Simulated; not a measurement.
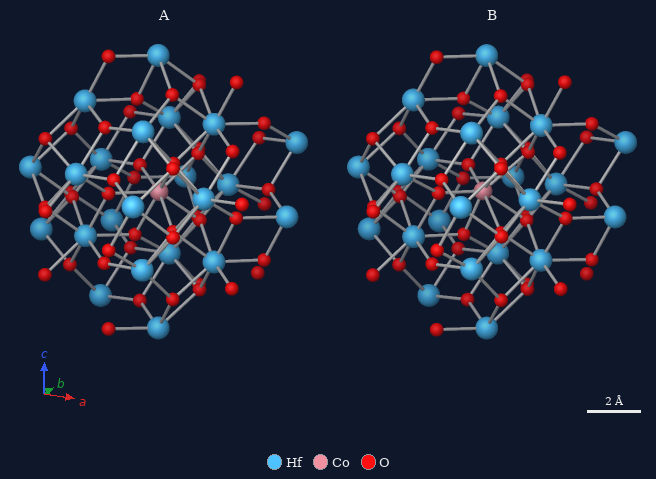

Two geometries of a defect cell of composition Hf31CoO64, drawn at one scale. One is the start of a relaxation, the other its converged end. A ball-and-stick model of the atoms within 5.8 Å of the atom that moves most (axes of the cell of the calculation (origin shifted)), seen slightly off an axis.

Level of theory: DFT, PBEsol, PAW, plane waves. Set-up: plane-wave cutoff 420 eV; k-point mesh 1 × 1 × 1; mesh shifted by (0.25, 0.25, 0.25); collinear spin; atoms relaxed in a fixed cell; force threshold 0.03 eV/Å; at most 80 steps.

> Which geometry has the lower energy?

Structure B is the relaxed one. The Co atom moves most: 0.17 Å roughly along −a. By element the largest moves are Co 0.17 Å, O 0.12 Å, Hf 0.09 Å. The cell stays as it was. Near-neighbour distances that change, for instance: Co–O 2.081 → 1.877 Å, Co–O 2.164 → 2.353 Å, Co–O 2.013 → 1.851 Å, Co–O 2.260 → 2.411 Å. Among the angles between lasting bonds that change: Hf–O–Co 102.9° → 97.3°, Hf–O–Co 144.0° → 149.4°, Hf–O–Hf 111.5° → 106.2°. Over 7 geometry steps the energy falls by 1.465 eV per cell of the calculation. Largest force component: 1.6 eV/Å at the start, 0.014 eV/Å at the end. The run took 11 s on 1 × NVIDIA GB200 with 8 threads of Arm Neoverse-V2, peak memory 2.3 GiB.
